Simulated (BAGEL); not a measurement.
# AlF3 (SMILES F[Al](F)F): HF/6-311+G(d,p) (density fitting with cc-pvqz-jkfit)

What is the energy change on altering one bond length of AlF3 at HF/6-311+G** (density fitting with cc-pvqz-jkfit)? 

The results are computed with BAGEL 1.2.2.

2 further runs of the same task are left out: 1 that didn't finish, 1 set aside as unsound or not needed.

### 1 The molecule

AlF3: 4 atoms, total charge 0, spin state singlet. As SMILES, `F[Al](F)F`. Geometry: relaxed at PBE0-D4/def2-TZVP.

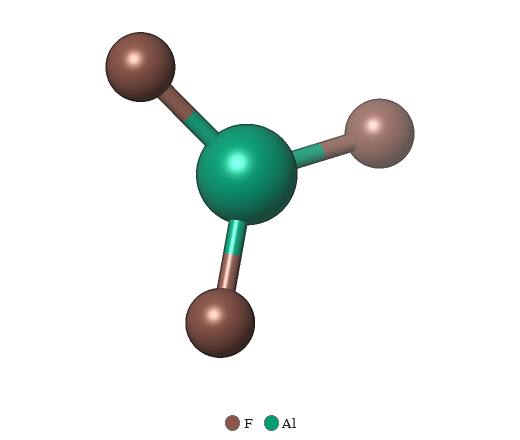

The structure, seen from a chosen angle (fluorine brown, aluminium teal).

### 2 A single-point energy at HF/6-311+G(d,p) (density fitting with cc-pvqz-jkfit)

Input file hf.json:

```json
{ "bagel": [

{
  "title": "molecule",
  "basis": "6-311+gss.json",
  "df_basis": "cc-pvqz-jkfit",
  "angstrom": true,
  "geometry": [
    { "atom": "F", "xyz": [    0.859410,   -0.722590,    1.180170 ] },
    { "atom": "Al", "xyz": [    0.000000,   -0.000010,    0.000000 ] },
    { "atom": "F", "xyz": [   -1.440740,   -0.612530,   -0.450110 ] },
    { "atom": "F", "xyz": [    0.581330,    1.335130,   -0.730040 ] }
  ]
},
{ "title": "hf" },
{ "title": "print", "file": "orbitals.molden", "orbitals": true }

]}
```

The basis set 6-311+G** is read from a file made from the Basis Set Exchange's data (not shown).

Launch:

```sh
$ BAGEL_NUM_THREADS=1 BAGEL hf.json > hf.out
```

Log:

```text
* using 1 threads per process

  ===============================================================
  ===============================================================

  *** Geometry ***

  { "atom" : "F", "xyz" : [      1.624050,     -1.365497,      2.230198 ] },
  { "atom" : "Al", "xyz" : [      0.000000,     -0.000019,      0.000000 ] },
  { "atom" : "F", "xyz" : [     -2.722604,     -1.157514,     -0.850585 ] },
  { "atom" : "F", "xyz" : [      1.098554,      2.523030,     -1.379576 ] },

  Number of auxiliary basis functions:      466

  Since a DF basis is specified, we compute 2- and 3-index integrals:
    o Being stored without compression. Storage requirement is 0.034 GB

  Number of basis functions:       96
  Number of electrons      :       40

    * METHOD: MOLECULE                             0.14

  *** RHF ***

  === Nuclear Repulsion ===
   159.6005261539

      * DIIS with orbital gradients will be used.

  === RHF iteration (6-311+gss.json) ===
      0       -540.05079806          0.04356398           0.05
      1       -540.31173052          0.03277726           0.04
      2       -540.55264026          0.00100724           0.04
      3       -540.55320220          0.00015957           0.05
      4       -540.55321796          0.00003877           0.05
      5       -540.55321891          0.00001083           0.04
      6       -540.55321899          0.00000204           0.04
      7       -540.55321899          0.00000066           0.04
      8       -540.55321899          0.00000016           0.05
      9       -540.55321899          0.00000003           0.04
     10       -540.55321899          0.00000001           0.04
    * SCF iteration converged.

    * Permanent dipole moment:
           (    0.000000,     0.000049,     0.000025) a.u.

    * METHOD: HF                                   0.59

    * METHOD: PRINT                                0.01

  ===============================================================
```

Wall time 1 s (1 thread of Intel Xeon 6975P-C (Granite Rapids), shared host); peak memory 0.11 GiB.

### 3 The distorted shape

Input file hf.json:

```json
{ "bagel": [

{
  "title": "molecule",
  "basis": "6-311+gss.json",
  "df_basis": "cc-pvqz-jkfit",
  "angstrom": true,
  "geometry": [
    { "atom": "F", "xyz": [       1.579744,      -0.416345,       1.405214 ] },
    { "atom": "Al", "xyz": [       0.720334,       0.306235,       0.225044 ] },
    { "atom": "F", "xyz": [      -1.440740,      -0.612530,      -0.450110 ] },
    { "atom": "F", "xyz": [       1.301664,       1.641375,      -0.504996 ] }
  ]
},

{
  "title": "hf"
},

{
  "title": "print",
  "file": "orbitals.molden",
  "orbitals": true
}

]}
```

The basis set 6-311+G** is read from a file made from the Basis Set Exchange's data (not shown).

Launch:

```sh
$ BAGEL_NUM_THREADS=1 BAGEL hf.json > hf.out
```

Log:

```text
* using 1 threads per process

  ===============================================================
  ===============================================================

  *** Geometry ***

  { "atom" : "F", "xyz" : [      2.985284,     -0.786778,      2.655470 ] },
  { "atom" : "Al", "xyz" : [      1.361234,      0.578700,      0.425272 ] },
  { "atom" : "F", "xyz" : [     -2.722604,     -1.157514,     -0.850585 ] },
  { "atom" : "F", "xyz" : [      2.459788,      3.101749,     -0.954304 ] },

  Number of auxiliary basis functions:      466

  Since a DF basis is specified, we compute 2- and 3-index integrals:
    o Being stored without compression. Storage requirement is 0.034 GB

  Number of basis functions:       96
  Number of electrons      :       40

    * METHOD: MOLECULE                             0.21

  *** RHF ***

  === Nuclear Repulsion ===
   140.6945857669

      * DIIS with orbital gradients will be used.

  === RHF iteration (6-311+gss.json) ===
      0       -539.83674472          0.04531405           0.05
      1       -539.98254974          0.04237637           0.05
      2       -540.41542437          0.00398555           0.04
      3       -540.41958502          0.00125322           0.05
      4       -540.42020248          0.00026521           0.05
      5       -540.42027155          0.00009441           0.05
      6       -540.42028293          0.00002740           0.05
      7       -540.42028385          0.00000522           0.05
      8       -540.42028388          0.00000137           0.05
      9       -540.42028388          0.00000051           0.04
     10       -540.42028388          0.00000014           0.04
     11       -540.42028388          0.00000003           0.06
     12       -540.42028388          0.00000001           0.05
     13       -540.42028388          0.00000001           0.05
    * SCF iteration converged.

    * Permanent dipole moment:
           (   -1.283175,    -0.545487,    -0.400861) a.u.

    * METHOD: HF                                   0.79

    * METHOD: PRINT                                0.01

  ===============================================================
```

It took 1.4 s on 1 thread of Intel Xeon 6975P-C (Granite Rapids), shared host; peak memory 0.11 GiB.

### 4 Results

Level: HF/6-311+G** (density fitting with cc-pvqz-jkfit).

```
                                                          quantity          value
                                         first shape: total energy  -540.55322 Eh
                                        first shape: dipole moment         0.00 D
                                          first shape: HOMO energy      -17.36 eV
                                          first shape: LUMO energy        0.61 eV
                                        first shape: HOMO–LUMO gap       17.97 eV
                                     distorted shape: total energy  -540.42028 Eh
                                    distorted shape: dipole moment         3.69 D
                                      distorted shape: HOMO energy      -14.19 eV
                                      distorted shape: LUMO energy       -1.00 eV
                                    distorted shape: HOMO–LUMO gap       13.19 eV
energy change with the Al2–F3 bond stretched from 1.629 to 2.443 Å       3.617 eV
```

In words: With the Al2–F3 bond stretched from 1.629 to 2.443 Å the energy rises by 3.62 eV (349 kJ/mol). The first shape isn't relaxed at this level, so the change isn't measured from a minimum.
